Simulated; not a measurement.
**Single-point calculation, with input and output: CsCu3**

- system: CsCu3 (Pm-3m, 8 atoms in the cell)
- method: DFT PBE, scalar-relativistic, plane waves, PAW, no spin polarisation

The structure was made by swapping elements on the sites of another compound; it need not be a known phase. It belongs to a series of runs on one base structure; here: Cu3Au (L1_2) type (Pm-3m, No. 221); cell x2. Figures and captions count atoms from 1; the log counts them from 0 in places.

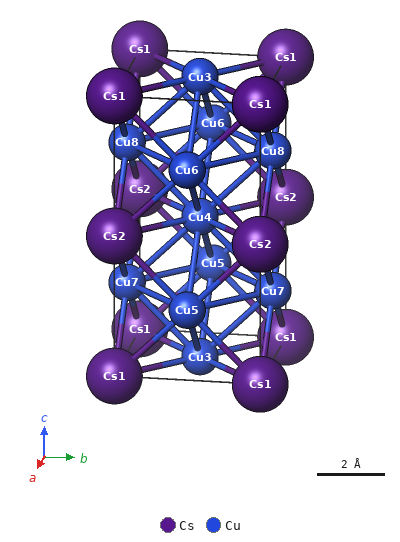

Fig. 1: The input geometry (ball-and-stick view of the cell of the calculation, seen at an oblique angle; atoms are numbered from 1 in the order of the input).

Input
```yaml
crystal:
  lattice:
    - [0.0, 4.4520485004, 0.0]
    - [0.0, 0.0, 4.4520485004]
    - [8.9040970008, 0.0, 0.0]
  atoms:
    - { symbol: Cs, position: [0.0, 0.0, 0.0] }
    - { symbol: Cs, position: [0.0, 0.0, 0.5] }
    - { symbol: Cu, position: [0.5, 0.5, 0.0] }
    - { symbol: Cu, position: [0.5, 0.5, 0.5] }
    - { symbol: Cu, position: [0.0, 0.5, 0.25] }
    - { symbol: Cu, position: [0.0, 0.5, 0.75] }
    - { symbol: Cu, position: [0.5, 0.0, 0.25] }
    - { symbol: Cu, position: [0.5, 0.0, 0.75] }
basis:
  ecutwfc: 420
kpoints:
  mp_grid: { grid: [6, 6, 4] }
hamiltonian:
  xc: pbe
scf:
  occupations: { method: gaussian, width: 0.1 }
output:
  forces: true
  stress: true
  eigenvalues: true
```

Machine: 1 thread of Arm Neoverse V2, 24 GiB of memory available, shared host.

Run as:
```bash
dft run input.yaml --threads 1 --pin off --max-ram 2560MiB --backend cpu --events-out ev --progress --plain --runs-dir out
```

What the program printed
```
Engine: dft, aarch64-unknown-linux-gnu
Pseudopotentials: kind: paw
Pseudopotential: Cs, paw, valence charge 9, recommended cutoff 420 eV (normal), Cs.paw
Pseudopotential: Cu, paw, valence charge 19, recommended cutoff 420 eV (normal), Cu.paw
Functional definition: PBE
  parameter kappa = 0.804
  parameter beta = 0.06672455060314922
  exchange = pbe_x(kappa = kappa, mu = beta*pi^2/3)
  correlation = pbe_c(beta = beta)
Crystal: 8 atoms, lattice volume = 176.486 Å³
Basis set: ecut = 420 eV, 3493 PW (Γ), exchange–correlation on 60×60×120 points (8 copies of the dense FFT grid, shifted against one another)
Bands: 80, of which v1, the nominal top of the filled ones, is band 66 counted from 1 (65 counted from 0)
Symmetry: 32 space group operations
Space group: Pm-3m (ITA 221), of the structure as read, at distance tolerance 5.6e-5 Å
k-points: 30 of 144
Non-local potential: Cs, projectors of the file, l = 0: 3, l = 1: 2, l = 2: 2, l = 3: 2
Non-local potential: Cu, projectors of the file, l = 0: 3, l = 1: 2, l = 2: 3, l = 3: 1
PAW form: soft (Blöchl's): semilocal exchange-correlation on the pseudo side does not see the compensation charge
PAW one-centre angular grid: Cs, 194 points (default); XC on 64 Gauss nodes
PAW one-centre angular grid: Cu, 590 points (default); XC on 64 Gauss nodes
Initial density: superposition of atomic densities (neutral atoms: chi_scale 0, normalization atom), corrected by the library's trained network
Initial wavefunctions: pseudopotential atomic-orbital guess
Functional: x = pbe(κ = 0.804, μ = 0.2195149727645171), c = pbe(β = 0.06672455060314922)
SCF iter   1: F=—  HF=-51083.923705 eV  |F-HF|=—  |Δ(HF+E_count)|=         —  Δρ=2.43e-3  dr2=2.36e-2  ethr=1.77e-3  ⟨swp⟩=6.6  Hψ=9362  notcnv=0  defer=28
preconditioner: auto → Kerker (q_TF=auto, 2.599 Å⁻¹)  [metal: Δε(μ)=0.060 eV  Ē_g=7.744 eV  σ=0.100 eV  W_gap=0.31  n_scr=54 (ndim 8)  ℏωp=25.6 eV  f_vac=0.000  D(μ)=3.45/eV (n_scr^D=16)]
SCF iter   2: F=—  HF=-51083.922168 eV  |F-HF|=—  |Δ(HF+E_count)|=   1.54e-3  Δρ=1.70e-3  dr2=1.24e-2  ethr=1.78e-5  ⟨swp⟩=2.0  Hψ=2971  notcnv=0  defer=34
SCF iter   3: F=—  HF=-51083.919272 eV  |F-HF|=—  |Δ(HF+E_count)|=   2.90e-3  Δρ=1.60e-3  dr2=4.53e-3  ethr=9.37e-6  ⟨swp⟩=2.0  Hψ=3272  notcnv=0  defer=34
SCF iter   4: F=—  HF=-51083.918113 eV  |F-HF|=—  |Δ(HF+E_count)|=   1.16e-3  Δρ=4.35e-4  dr2=6.31e-4  ethr=3.43e-6  ⟨swp⟩=2.0  Hψ=3159  notcnv=0  defer=34
SCF iter   5: F=—  HF=-51083.917998 eV  |F-HF|=—  |Δ(HF+E_count)|=   1.14e-4  Δρ=2.39e-4  dr2=1.33e-4  ethr=4.78e-7  ⟨swp⟩=2.0  Hψ=3309  notcnv=0  defer=34
SCF iter   6: F=—  HF=-51083.917962 eV  |F-HF|=—  |Δ(HF+E_count)|=   3.62e-5  Δρ=7.87e-5  dr2=1.24e-5  ethr=1.01e-7  ⟨swp⟩=2.0  Hψ=3259  notcnv=0  defer=34
SCF iter   7: F=—  HF=-51083.917848 eV  |F-HF|=—  |Δ(HF+E_count)|=   1.14e-4  Δρ=4.42e-5  dr2=2.41e-6  ethr=9.40e-9  ⟨swp⟩=2.0  Hψ=3334  notcnv=0  defer=34
SCF iter   8: F=—  HF=-51083.917848 eV  |F-HF|=—  |Δ(HF+E_count)|=   2.05e-7  Δρ=1.99e-5  dr2=4.83e-7  ethr=1.83e-9  ⟨swp⟩=2.0  Hψ=3157  notcnv=0  defer=34
SCF iter   9: F=-51083.917847 eV  HF=-51083.917847 eV  |F-HF|=4.58e-8  |Δ(HF+E_count)|=   1.01e-7  Δρ=5.03e-6  dr2=4.10e-8  ethr=7.58e-11  ⟨swp⟩=8.3  Hψ=10726  notcnv=0
SCF 1 converged in 9 iterations: F = -51083.917847 eV  dr2 = 4.10e-8
  greatest PAW one-centre occupation: 1.000 electrons in one spin orbital (limit 2), on the Cu atom at site 3 (counted from 0), in its partial waves of l = 0
```

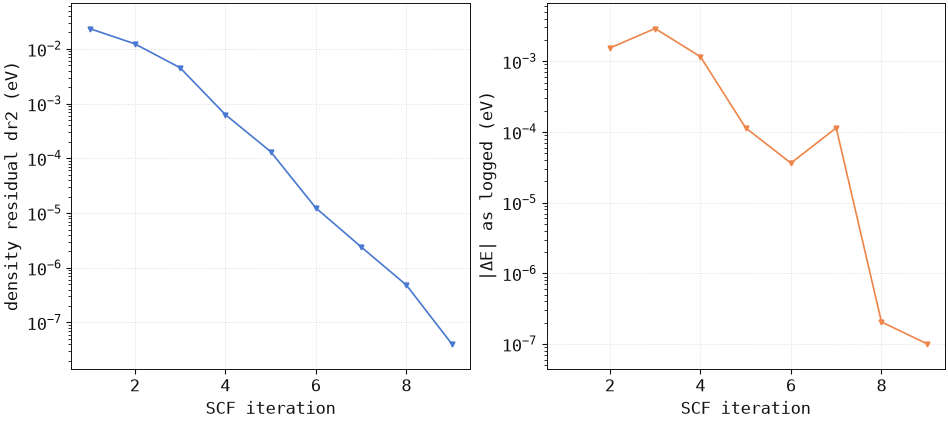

Fig. 2: Convergence of the self-consistent field: density residual dr2 and size of the energy change against the SCF iteration. The residual falls at every step.

```
SCF converged after 9 iterations
Free energy (F): -51083.917847 eV
Harris-Foulkes:  -51083.917847 eV  (|F-HF|=4.58e-8)
Internal energy: -51083.899970 eV  (E = F + TS)
E sigma→0 (E₀):  -51083.908908 eV
Entropy (-TS):   -0.017878 eV (-2.235 meV/atom)
Fermi energy:    9.919930 eV
--- Per-component energies (eV) ---
  E_band       = -2889.651622
  E_kinetic    = 2086.962830
  E_local      = -32133.924822  (includes V_loc(G=0)·N_el)
  E_nonlocal   = 2453.853123
  E_hartree    = 14239.105882
  E_xc         = -872.209272
  E_vxc        = -927.773038  (∫ρ·V_xc dr)
  E_paw        = -20161.711887  (= ΣΔE_a)
  E_vpaw       = -2847.018347  (= ΣTr[D̂ρ^β])
  E_aug_tail   = 0.001561  (compensation charges beyond the density's cutoff)
  E_ewald      = -16695.977384
  E_smearing   = -0.017878  (= −TS)
  E_closure    = -0.000000  (closes the sum)
  Σ components = -51083.917847   (vs F -51083.917847, Δ=0.00e0)
--- Forces (eV/Å), atoms counted from 1 ---
  atom   1  Cs     0.00000000    -0.00000000    -0.00000000
  atom   2  Cs     0.00000000    -0.00000000    -0.00000000
  atom   3  Cu     0.00000000    -0.00000000    -0.00000000
  atom   4  Cu     0.00000000    -0.00000000    -0.00000000
  atom   5  Cu     0.00000000     0.00000000     0.00000000
  atom   6  Cu     0.00000000     0.00000000     0.00000000
  atom   7  Cu     0.00000000     0.00000000     0.00000000
  atom   8  Cu     0.00000000     0.00000000     0.00000000
  max |Σ_I F_I| component: 8.13e-29 eV/Å
--- Stress (GPa, compression-positive) ---
        0.162076      -0.000000       0.000000
       -0.000000      -0.229178       0.000000
        0.000000       0.000000      -0.229178
  P = ⅓ Tr σ = -0.0988 GPa (-0.988 kbar)
--- Band table (eV; the first three rows and the last of 30) ---
  k-point 0: bands = ["-102.1754", "-102.1754", "-102.1751", "-102.1751", "-102.1719", "-102.1719", "-59.6057", "-59.6057", "-59.6057", "-59.6057", "-59.6055", "-59.6054", "-59.6049", "-59.6049", "-59.6035", "-59.6035", "-59.6035", "-59.6035", "-59.5043", "-59.5043", "-59.5043", "-59.5043", "-59.4981", "-59.4980", "-11.9557", "-11.9061", "0.1592", "1.1349", "1.1349", "1.1359", "1.1594", "1.1594", "4.7791", "6.7317", "6.7332", "6.7808", "7.0487", "7.0637", "7.0650", "7.0650", "7.1960", "7.2273", "7.2452", "7.3411", "7.4397", "7.5381", "7.5381", "7.6124", "7.6124", "7.6127", "7.6222", "7.6222", "7.7155", "7.7840", "7.7840", "7.8857", "7.9469", "7.9503", "7.9602", "7.9687", "8.1430", "8.1433", "8.1455", "8.1455", "8.4307", "11.0963", "11.0967", "11.7454", "11.7454", "11.9449", "12.6582", "12.7734", "12.7734", "12.7750", "15.7969", "15.7969", "16.5391", "16.5391", "16.5401", "16.5940"]
  k-point 1: bands = ["-102.1754", "-102.1754", "-102.1751", "-102.1750", "-102.1719", "-102.1719", "-59.6057", "-59.6057", "-59.6057", "-59.6057", "-59.6055", "-59.6055", "-59.6049", "-59.6049", "-59.6035", "-59.6035", "-59.6035", "-59.6035", "-59.5043", "-59.5043", "-59.5043", "-59.5043", "-59.4980", "-59.4980", "-11.9485", "-11.9135", "0.2759", "0.9564", "1.1385", "1.1385", "1.1558", "1.1558", "5.0112", "6.2420", "6.7886", "6.8233", "7.0825", "7.1050", "7.1050", "7.1249", "7.1411", "7.2035", "7.2343", "7.3816", "7.3816", "7.3995", "7.4802", "7.5952", "7.6329", "7.6329", "7.7493", "7.7493", "7.7804", "7.7887", "7.7887", "7.8884", "7.9360", "7.9433", "7.9520", "7.9584", "8.0966", "8.0966", "8.1430", "8.1433", "8.8291", "10.6525", "11.1505", "11.6391", "11.9124", "11.9124", "12.6585", "12.6585", "13.0503", "13.2294", "14.9920", "15.5998", "15.6227", "15.6227", "15.6758", "15.6758"]
  k-point 2: bands = ["-102.1754", "-102.1754", "-102.1751", "-102.1751", "-102.1719", "-102.1719", "-59.6057", "-59.6057", "-59.6057", "-59.6057", "-59.6055", "-59.6055", "-59.6049", "-59.6049", "-59.6035", "-59.6035", "-59.6035", "-59.6035", "-59.5043", "-59.5043", "-59.5043", "-59.5043", "-59.4980", "-59.4980", "-11.9311", "-11.9311", "0.5868", "0.5868", "1.1471", "1.1471", "1.1471", "1.1471", "5.5627", "5.5627", "6.9379", "6.9379", "7.0123", "7.0123", "7.1343", "7.1343", "7.2175", "7.2175", "7.2175", "7.2175", "7.3394", "7.3394", "7.5464", "7.5464", "7.6878", "7.6878", "7.6878", "7.6878", "7.8798", "7.8798", "7.9040", "7.9040", "7.9541", "7.9541", "7.9653", "7.9653", "7.9653", "7.9653", "8.1431", "8.1431", "9.7298", "9.7298", "11.3242", "11.3242", "12.3077", "12.3077", "12.3077", "12.3077", "13.7875", "13.7875", "14.3013", "14.3013", "15.4244", "15.4244", "15.4244", "15.4244"]
  k-point 29: bands = ["-102.1752", "-102.1752", "-102.1752", "-102.1752", "-102.1719", "-102.1719", "-59.6077", "-59.6077", "-59.6060", "-59.6060", "-59.6060", "-59.6060", "-59.6036", "-59.6036", "-59.6027", "-59.6027", "-59.6027", "-59.6027", "-59.5068", "-59.5068", "-59.5023", "-59.5023", "-59.4976", "-59.4976", "-11.8468", "-11.8468", "0.5199", "0.5199", "0.5199", "0.5199", "0.9024", "0.9024", "6.6181", "6.6181", "6.9111", "6.9111", "6.9111", "6.9111", "7.4031", "7.4031", "7.4294", "7.4294", "7.4294", "7.4294", "7.5086", "7.5086", "7.6684", "7.6684", "7.6873", "7.6873", "7.6970", "7.6970", "7.7649", "7.7649", "7.7649", "7.7649", "7.9653", "7.9653", "7.9653", "7.9653", "7.9744", "7.9744", "7.9934", "7.9934", "9.8267", "9.8267", "9.8267", "9.8267", "11.4091", "11.4091", "11.9994", "11.9994", "13.1627", "13.1627", "13.1627", "13.1627", "17.5914", "17.5914", "18.0072", "18.0072"]
```

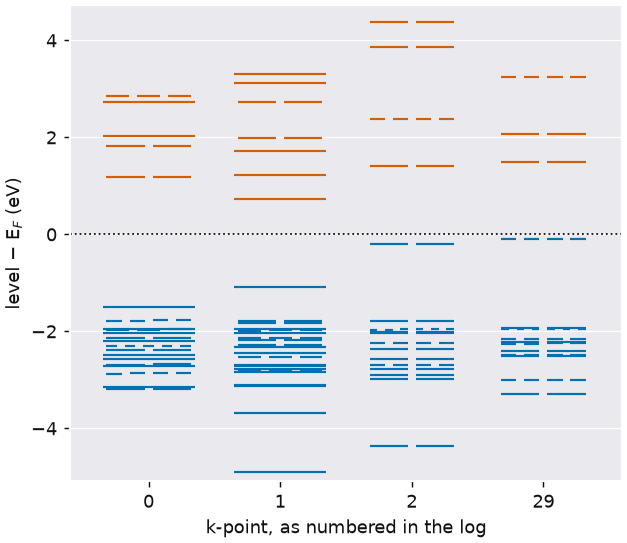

Fig. 3: Kohn–Sham levels near the Fermi level (dotted) at the few k-points that the log prints; levels within 0.02 eV of each other stand side by side. The system is metallic on the full mesh.

Key numbers

| quantity | value |
| --- | --- |
| outcome | converged |
| space group (tolerance 0.01 Å) | Pm-3m (221) |
| electrons treated | 132 |
| free energy | −51083.9178 eV |
| Fermi energy | 9.920 eV |
| gap on the k-point mesh | none (metallic) |
| pressure | −0.10 GPa |
| largest force (length of the vector) | under 0.001 eV/Å |
| wall time | 22 s |
| peak memory | 0.58 GiB |
